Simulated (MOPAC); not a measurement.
**C5H4O3 (2-furoic acid) at PM7-**

What is the vertical ionisation energy of C5H4O3 (2-furoic acid) at PM7-? 

The results are computed with MOPAC 23.2.5.

2 further runs of the same task are left out: 2 set aside as unsound or not needed.

## 1. Starting point

C5H4O3 has 12 atoms, charge 0, and is taken as a singlet. As SMILES, `O=C(O)c1ccco1`. Geometry: optimised at PM7-. This is one conformer, not always the lowest.

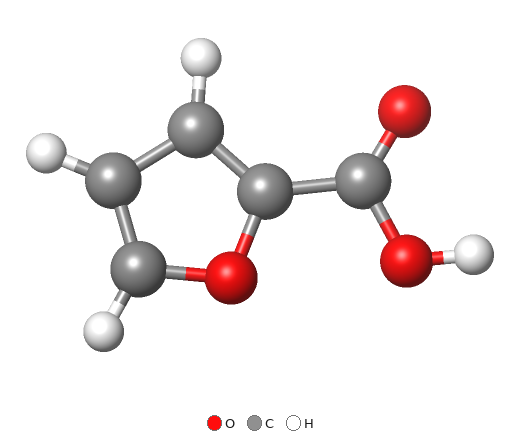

Viewed from a chosen angle; oxygen red, carbon grey, hydrogen white.

## 2. The harmonic vibrations at PM7-

The input, job.mop:

```
PM7- THERMO(298,398,100) FORCE AUX(PRECISION=9) THREADS=1
frequencies of C5H4O3
O=C(O)c1ccco1
O      2.424805 1    -0.401568 1     1.102476 1
C      1.227328 1    -0.320580 1     1.217422 1
O      0.627104 1    -0.478217 1     2.424772 1
C      0.267047 1    -0.057773 1     0.162756 1
C      0.421737 1     0.159274 1    -1.186112 1
C     -0.897184 1     0.363600 1    -1.711807 1
C     -1.756274 1     0.255987 1    -0.645512 1
O     -1.074364 1    -0.001849 1     0.515589 1
H      1.275631 1    -0.658341 1     3.154642 1
H      1.336701 1     0.176002 1    -1.748552 1
H     -1.134355 1     0.559360 1    -2.736776 1
H     -2.813098 1     0.325117 1    -0.511334 1
```

Launch:

```
$ mopac job.mop
```

job.out:

```text
MOPAC v23.2.5
PM7- CALCULATION RESULTS

 *  PM7        - The PM7 Hamiltonian to be used
 *  FORCE      - FORCE CALCULATION SPECIFIED
 *  THREADS=1  - MULTI-THREADING NOT USED
 *  AUX        - OUTPUT AUXILIARY INFORMATION
 *  THERMO     - THERMODYNAMIC QUANTITIES TO BE CALCULATED
PM7- THERMO(298,398,100) FORCE AUX(PRECISION=9) THREADS=1
 frequencies of C5H4O3
 O=C(O)c1ccco1
   ATOM   CHEMICAL          X               Y               Z
  NUMBER   SYMBOL      (ANGSTROMS)     (ANGSTROMS)     (ANGSTROMS)

     1       O          2.42480500  *  -0.40156800  *   1.10247600  *
     2       C          1.22732800  *  -0.32058000  *   1.21742200  *
     3       O          0.62710400  *  -0.47821700  *   2.42477200  *
[... 8 lines of this table left out ...]
    12       H         -2.81309800  *   0.32511700  *  -0.51133400  *

          CARTESIAN COORDINATES

    NO.       ATOM           X           Y           Z

     1         O          2.4248     -0.4016      1.1025
     2         C          1.2273     -0.3206      1.2174
     3         O          0.6271     -0.4782      2.4248
[... 8 lines of this table left out ...]
    12         H         -2.8131      0.3251     -0.5113

           Empirical Formula: C5 H4 O3  =    12 atoms

      MOLECULAR POINT GROUP   :   Cs

      RHF CALCULATION, NO. OF DOUBLY OCCUPIED LEVELS = 21

          HEAT OF FORMATION =     -89.019238 KCALS/MOLE

          CARTESIAN COORDINATE DERIVATIVES

   NUMBER  ATOM         X            Y            Z

     1       O     -0.020759    -0.003397     0.011480
     2       C      0.001048    -0.007015    -0.000301
     3       O      0.020021    -0.053531    -0.006069
[... 8 lines of this table left out ...]
    12       H     -0.003017    -0.003313     0.013325

 DIPOLE           X         Y         Z       TOTAL
 POINT-CHG.     2.115    -1.647     0.001     2.681
 HYBRID        -0.064     0.790     0.001     0.792
 SUM            2.051    -0.857     0.002     2.223

          GRADIENT NORM =   0.12305

          MOLECULAR WEIGHT =  112.08

          ROTATIONAL CONSTANTS IN CM(-1)

          A =    0.17417600   B =    0.05426752   C =    0.04137613

           PRINCIPAL MOMENTS OF INERTIA IN UNITS OF 10**(-40)*GRAM-CM**2

          A =      160.7153   B =      515.8288   C =      676.5435

          ORIENTATION OF MOLECULE IN FORCE CALCULATION

    NO.       ATOM         X         Y         Z

     1          O      -2.1662    0.9995   -0.0008
     2          C      -0.9605    0.9995   -0.0008
     3          O      -0.2598    2.1622   -0.0008
[... 8 lines of this table left out ...]
    12          H       2.9309   -1.1424    0.0066

    FIRST DERIVATIVES WILL BE USED IN THE CALCULATION OF SECOND DERIVATIVES

          ESTIMATED TIME TO COMPLETE CALCULATION =        0.56 SECONDS

    FOR POINT-GROUP Cs   THERE ARE   2 UNIQUE SYMMETRY FUNCTIONS.

 STEP:   1 TIME =     0.01 SECS, INTEGRAL =      0.01 TIME LEFT: 172799.98
 STEP:   2 TIME =     0.00 SECS, INTEGRAL =      0.01 TIME LEFT: 172799.98
 STEP:   3 TIME =     0.01 SECS, INTEGRAL =      0.02 TIME LEFT: 172799.98
 STEP:   4 TIME =     0.01 SECS, INTEGRAL =      0.02 TIME LEFT: 172799.97
 STEP:   5 TIME =     0.01 SECS, INTEGRAL =      0.03 TIME LEFT: 172799.96
 STEP:   6 TIME =     0.01 SECS, INTEGRAL =      0.04 TIME LEFT: 172799.95
 STEP:   7 TIME =     0.01 SECS, INTEGRAL =      0.05 TIME LEFT: 172799.95
 STEP:   8 TIME =     0.01 SECS, INTEGRAL =      0.05 TIME LEFT: 172799.94
 STEP:   9 TIME =     0.00 SECS, INTEGRAL =      0.05 TIME LEFT: 172799.94
 STEP:  10 TIME =     0.01 SECS, INTEGRAL =      0.06 TIME LEFT: 172799.93
 STEP:  11 TIME =     0.01 SECS, INTEGRAL =      0.07 TIME LEFT: 172799.92
 STEP:  12 TIME =     0.01 SECS, INTEGRAL =      0.08 TIME LEFT: 172799.91
 STEP:  13 TIME =     0.01 SECS, INTEGRAL =      0.09 TIME LEFT: 172799.91
 STEP:  14 TIME =     0.01 SECS, INTEGRAL =      0.09 TIME LEFT: 172799.90
 STEP:  15 TIME =     0.01 SECS, INTEGRAL =      0.10 TIME LEFT: 172799.89
 STEP:  16 TIME =     0.00 SECS, INTEGRAL =      0.10 TIME LEFT: 172799.89
 STEP:  17 TIME =     0.00 SECS, INTEGRAL =      0.10 TIME LEFT: 172799.89
 STEP:  18 TIME =     0.01 SECS, INTEGRAL =      0.11 TIME LEFT: 172799.88
 STEP:  19 TIME =     0.01 SECS, INTEGRAL =      0.12 TIME LEFT: 172799.88
 STEP:  20 TIME =     0.01 SECS, INTEGRAL =      0.12 TIME LEFT: 172799.87
 STEP:  21 TIME =     0.01 SECS, INTEGRAL =      0.13 TIME LEFT: 172799.86
 STEP:  22 TIME =     0.01 SECS, INTEGRAL =      0.14 TIME LEFT: 172799.85
 STEP:  23 TIME =     0.01 SECS, INTEGRAL =      0.15 TIME LEFT: 172799.84
 STEP:  24 TIME =     0.01 SECS, INTEGRAL =      0.16 TIME LEFT: 172799.84
 STEP:  25 TIME =     0.00 SECS, INTEGRAL =      0.16 TIME LEFT: 172799.84
 STEP:  26 TIME =     0.01 SECS, INTEGRAL =      0.16 TIME LEFT: 172799.83
 STEP:  27 TIME =     0.01 SECS, INTEGRAL =      0.17 TIME LEFT: 172799.82
 STEP:  28 TIME =     0.01 SECS, INTEGRAL =      0.18 TIME LEFT: 172799.81
 STEP:  29 TIME =     0.00 SECS, INTEGRAL =      0.18 TIME LEFT: 172799.81
 STEP:  30 TIME =     0.01 SECS, INTEGRAL =      0.19 TIME LEFT: 172799.80
 STEP:  31 TIME =     0.01 SECS, INTEGRAL =      0.20 TIME LEFT: 172799.80
 STEP:  32 TIME =     0.01 SECS, INTEGRAL =      0.20 TIME LEFT: 172799.79
 STEP:  33 TIME =     0.01 SECS, INTEGRAL =      0.21 TIME LEFT: 172799.78
 STEP:  34 TIME =     0.00 SECS, INTEGRAL =      0.21 TIME LEFT: 172799.78
 STEP:  35 TIME =     0.01 SECS, INTEGRAL =      0.22 TIME LEFT: 172799.77
 STEP:  36 TIME =     0.01 SECS, INTEGRAL =      0.23 TIME LEFT: 172799.77

(To convert to Hartree/Bohr^2, multiply by (10^(-21) x N x a0^2)/(4.184 x 627.51) =  0.0642)

[... 20 lines left out ...]
          HEAT OF FORMATION =     -89.019238 KCALS/MOLE
[... 45 lines left out ...]
           MASS-WEIGHTED COORDINATE ANALYSIS (NORMAL COORDINATES)
[... 45 lines left out ...]
 TRANSITION DIPOLE   0.2126         C  6 -- C  7         +15.1% (400.9%)      0.0%
[... 7 lines left out ...]
 TRANSITION DIPOLE   0.2219         C  4 -- C  7         +14.5% (187.2%)      0.0%
[... 7 lines left out ...]
 TRANSITION DIPOLE   0.1356         C  4 -- C  6         +10.1% (251.9%)      0.0%
[... 7 lines left out ...]
 TRANSITION DIPOLE   0.7507         C  5 -- C  7         +10.6% (100.5%)     15.5%
[... 7 lines left out ...]
 TRANSITION DIPOLE   0.4640         C  2 -- O  3         +12.9% (112.2%)      9.8%
[... 7 lines left out ...]
 TRANSITION DIPOLE   0.7522         O  1 -- C  2         +10.6% ( 46.7%)      0.0%
[... 7 lines left out ...]
 TRANSITION DIPOLE   0.3809         C  5 -- C  6         +16.4% ( 71.4%)      0.0%
[... 7 lines left out ...]
 TRANSITION DIPOLE   1.1005         O  3 -- H  9         +14.5% ( 57.6%)      0.0%
[... 7 lines left out ...]
 TRANSITION DIPOLE   1.2494         C  2 -- C  4         +14.2% ( 93.1%)     95.0%
[... 7 lines left out ...]
 TRANSITION DIPOLE   1.8772         O  1 -- C  2         +17.4% ( 64.5%)      0.0%
[... 7 lines left out ...]
 TRANSITION DIPOLE   0.7383         C  6 -- H 11         +32.3% ( 65.0%)      0.0%
[... 7 lines left out ...]
 TRANSITION DIPOLE   0.1519         C  6 -- C  7         +13.8% (100.0%)      0.3%
[... 7 lines left out ...]
 TRANSITION DIPOLE   0.1892         C  5 -- H 10         +27.9% ( 61.7%)      0.0%
[... 7 lines left out ...]
 TRANSITION DIPOLE   0.3307         C  5 -- C  7         +11.8% ( 60.9%)     14.1%
[... 7 lines left out ...]
 TRANSITION DIPOLE   0.0871         C  6 -- H 11         +27.1% ( 61.3%)      0.0%
[... 7 lines left out ...]
 TRANSITION DIPOLE   0.3325         C  6 -- H 11         +21.5% ( 58.0%)      0.8%
[... 7 lines left out ...]
 TRANSITION DIPOLE   1.0864         C  2 -- O  3         +21.7% ( 60.0%)     98.0%
[... 7 lines left out ...]
 TRANSITION DIPOLE   0.5731         C  7 -- H 12         +11.0% ( 46.3%)      1.6%
[... 5 lines left out ...]
 VIBRATION         19   10A'          ATOM PAIR      ENERGY CONTRIBUTION    RADIAL
 FREQUENCY          1173.38         C  7 -- O  8         +23.4% ( 65.6%)     81.4%
 TRANSITION DIPOLE   0.4122         C  7 -- H 12         +17.3% ( 56.5%)     44.8%
 TRAVEL (Ang.)       0.1983         C  5 -- H 10         +14.7% ( 51.9%)      0.3%
 REDUCED MASS        1.4614         C  4 -- O  8         +10.3% ( 43.5%)     28.2%
 EFFECTIVE MASS      6.7884
 FORCE CONSTANT      1.1855

 VIBRATION         20   11A'          ATOM PAIR      ENERGY CONTRIBUTION    RADIAL
 FREQUENCY          1264.95         C  7 -- O  8         +14.6% ( 57.7%)     96.4%
 TRANSITION DIPOLE   0.2580         C  5 -- C  7         +13.1% ( 54.5%)     20.9%
 TRAVEL (Ang.)       0.1975         C  5 -- H 10         +12.7% ( 53.7%)      6.0%
 REDUCED MASS        1.3668         C  5 -- C  6         +11.6% ( 51.2%)     97.4%
 EFFECTIVE MASS      7.6762
 FORCE CONSTANT      1.2885

 VIBRATION         21   12A'          ATOM PAIR      ENERGY CONTRIBUTION    RADIAL
 FREQUENCY          1278.37         C  4 -- O  8         +19.0% ( 70.0%)    100.0%
 TRANSITION DIPOLE   0.8640         C  4 -- C  6         +13.6% ( 59.2%)     35.2%
 TRAVEL (Ang.)       0.1599         C  2 -- C  4         +12.2% ( 56.1%)      1.5%
 REDUCED MASS        2.0629         C  4 -- C  5         +10.2% ( 51.4%)     17.7%
 EFFECTIVE MASS     10.5571
 FORCE CONSTANT      1.9863

 VIBRATION         22   13A'          ATOM PAIR      ENERGY CONTRIBUTION    RADIAL
 FREQUENCY          1391.45         C  5 -- C  6         +16.9% ( 63.4%)     97.7%
 TRANSITION DIPOLE   2.4382         C  2 -- O  3         +12.9% ( 55.3%)     80.9%
 TRAVEL (Ang.)       0.1449         C  2 -- C  4          +9.9% ( 48.5%)     82.4%
 REDUCED MASS        2.3091         O  1 -- C  2          +8.9% ( 45.9%)      4.7%
 EFFECTIVE MASS     10.8277
 FORCE CONSTANT      2.6341

 VIBRATION         23   14A'          ATOM PAIR      ENERGY CONTRIBUTION    RADIAL
 FREQUENCY          1427.82         C  4 -- C  5         +11.0% ( 53.7%)      4.3%
 TRANSITION DIPOLE   1.9870         C  2 -- C  4         +10.8% ( 53.3%)     89.6%
 TRAVEL (Ang.)       0.1677         C  4 -- C  7         +10.7% ( 53.1%)     99.6%
 REDUCED MASS        1.6796         C  4 -- C  6         +10.3% ( 51.9%)      3.3%
 EFFECTIVE MASS     10.6493
 FORCE CONSTANT      2.0175

 VIBRATION         24   15A'          ATOM PAIR      ENERGY CONTRIBUTION    RADIAL
 FREQUENCY          1607.15         C  6 -- C  7         +27.2% ( 94.0%)     99.5%
 TRANSITION DIPOLE   1.2868         C  4 -- C  7         +11.3% ( 60.7%)     50.3%
 TRAVEL (Ang.)       0.1010         C  5 -- C  7         +10.2% ( 57.5%)     79.8%
 REDUCED MASS        4.1098         C  4 -- C  6         +10.1% ( 57.4%)     50.3%
 EFFECTIVE MASS     11.7653
 FORCE CONSTANT      6.2544

 VIBRATION         25   16A'          ATOM PAIR      ENERGY CONTRIBUTION    RADIAL
 FREQUENCY          1705.44         C  4 -- C  5         +25.2% ( 89.5%)     98.4%
 TRANSITION DIPOLE   2.5824         C  4 -- C  6         +13.1% ( 64.5%)     99.9%
 TRAVEL (Ang.)       0.0945         C  2 -- C  4         +13.0% ( 64.1%)     56.4%
 REDUCED MASS        4.4240         C  4 -- C  7         +12.3% ( 62.4%)     20.3%
 EFFECTIVE MASS     11.9785         C  4 -- O  8         +11.6% ( 60.7%)      0.6%
 FORCE CONSTANT      7.5813

 VIBRATION         26   17A'          ATOM PAIR      ENERGY CONTRIBUTION    RADIAL
 FREQUENCY          1870.90         O  1 -- C  2         +47.9% ( 95.5%)     99.4%
 TRANSITION DIPOLE   5.2633         C  2 -- C  4         +24.3% ( 68.1%)     66.6%
 TRAVEL (Ang.)       0.0760         C  2 -- O  3         +21.9% ( 64.6%)     18.6%
 REDUCED MASS        6.2454         C  4 -- C  5          +1.5% ( 17.0%)     78.6%
 EFFECTIVE MASS     12.9969
 FORCE CONSTANT     12.8799

 VIBRATION         27   18A'          ATOM PAIR      ENERGY CONTRIBUTION    RADIAL
 FREQUENCY          2759.02         C  7 -- H 12         +89.8% ( 98.0%)    100.0%
 TRANSITION DIPOLE   1.1765         C  5 -- H 10          +2.4% ( 15.9%)     99.8%
 TRAVEL (Ang.)       0.1688         C  4 -- C  7          +1.6% ( 13.2%)     72.2%
 REDUCED MASS        0.8579         C  5 -- C  7          +1.6% ( 13.1%)     98.2%
 EFFECTIVE MASS      1.4849
 FORCE CONSTANT      3.8477

 VIBRATION         28   19A'          ATOM PAIR      ENERGY CONTRIBUTION    RADIAL
 FREQUENCY          2777.10         C  5 -- H 10         +85.1% ( 94.3%)    100.0%
 TRANSITION DIPOLE   0.8521         C  6 -- H 11          +5.0% ( 22.9%)     99.9%
 TRAVEL (Ang.)       0.1810         O  3 -- H  9          +4.2% ( 20.9%)     98.7%
 REDUCED MASS        0.7414         C  5 -- C  7          +1.5% ( 12.4%)     91.2%
 EFFECTIVE MASS      1.4621
 FORCE CONSTANT      3.3690

 VIBRATION         29   20A'          ATOM PAIR      ENERGY CONTRIBUTION    RADIAL
 FREQUENCY          2783.00         O  3 -- H  9         +94.3% ( 97.1%)     98.8%
 TRANSITION DIPOLE   1.5928         C  5 -- H 10          +3.2% ( 17.9%)    100.0%
 TRAVEL (Ang.)       0.1686         C  6 -- H 11          +1.5% ( 12.2%)    100.0%
 REDUCED MASS        0.8527         C  7 -- H 12          +0.4% (  6.3%)     99.9%
 EFFECTIVE MASS      1.3282
 FORCE CONSTANT      3.8911

 VIBRATION         30   21A'          ATOM PAIR      ENERGY CONTRIBUTION    RADIAL
 FREQUENCY          2797.22         C  6 -- H 11         +87.6% ( 95.9%)    100.0%
 TRANSITION DIPOLE   0.9887         C  5 -- H 10          +4.9% ( 22.6%)     99.6%
 TRAVEL (Ang.)       0.1744         C  7 -- H 12          +2.0% ( 14.4%)     99.6%
 REDUCED MASS        0.7922         C  6 -- C  7          +1.6% ( 13.1%)     62.0%
 EFFECTIVE MASS      1.5047
 FORCE CONSTANT      3.6520

      SYMMETRY NUMBER FOR POINT-GROUP Cs  =  1

          SYSTEM IS A GROUND STATE

 O=C(O)c1ccco1
 frequencies of C5H4O3

          MOLECULE IS NOT LINEAR

          THERE ARE 30 GENUINE VIBRATIONS IN THIS SYSTEM
          THIS THERMODYNAMICS CALCULATION IS LIMITED TO
          MOLECULES WHICH HAVE NO INTERNAL ROTATIONS

                    CALCULATED THERMODYNAMIC PROPERTIES
                                          *
   TEMP. (K)   PARTITION FUNCTION   H.O.F.    ENTHALPY  HEAT CAPACITY ENTROPY
                                   KCAL/MOL   CAL/MOLE    CAL/K/MOL  CAL/K/MOL

 298.00  VIB.     0.2821D+02                  2419.7466    17.8805    14.7563
         ROT.     0.2672D+06                   888.2803     2.9808    27.8121
         INT.     0.7535D+07                  3308.0269    20.8613    42.5684
[... 13 lines of this table left out ...]
         TOT.                      -86.097    7710.9859    32.4776    91.0343

   *: NOTE: HEATS OF FORMATION ARE RELATIVE TO THE
            ELEMENTS IN THEIR STANDARD STATE AT 298K
              (=  Standard Enthalpy of Formation).

            Hvib:  Zero-point energy is not included.
                   frequencies of less than zero cm-1 are not included.
            Hrot = (3/2)RT
            Htra = (3/2)RT + pV = (5/2)RT

            Heat capacity is Cp, not Cv

           FORCE CONSTANT IN CARTESIAN COORDINATES (Millidynes/A)

    ATOM   CHEMICAL       X               Y               Z
   NUMBER   SYMBOL  FORCE CONSTANT  FORCE CONSTANT  FORCE CONSTANT

      1       O       14.150279        1.116481        0.374244
      2       C       16.236195        9.497835        2.454961
      3       O        4.903769        7.609472        0.411445
[... 8 lines of this table left out ...]
     12       H        4.228889        0.743944        0.344965

 *                    *
 * JOB ENDED NORMALLY *
 *                    *

 TOTAL JOB TIME:             0.25 SECONDS

 == MOPAC DONE ==
```

Run time: 0.26 s. Hardware: 1 thread of Arm Neoverse V1, shared host.

(Part 1 of 2 ends here.)
